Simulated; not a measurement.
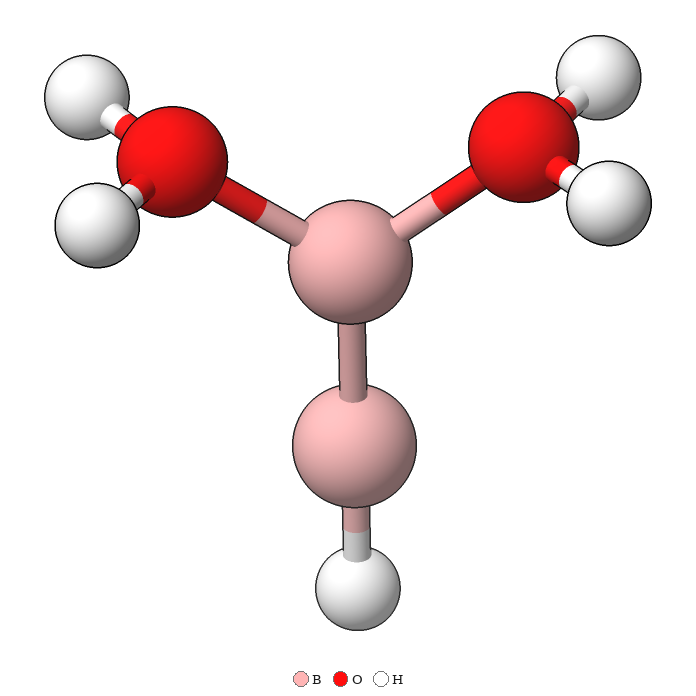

State: charge +1, singlet. The geometry was computed by an optimisation with PBE-D4/def2-SVP. No frequency run is at hand to confirm it as a minimum. Level of theory: RKS PBE-D4/def2-SVP.

What is the dispersion correction?

Answer. −10.0 kJ/mol.

Cost: the run behind this (9 atoms in its input) needed 15 s on 2 threads of Arm Neoverse V2. The host was shared, and the program was a development build.
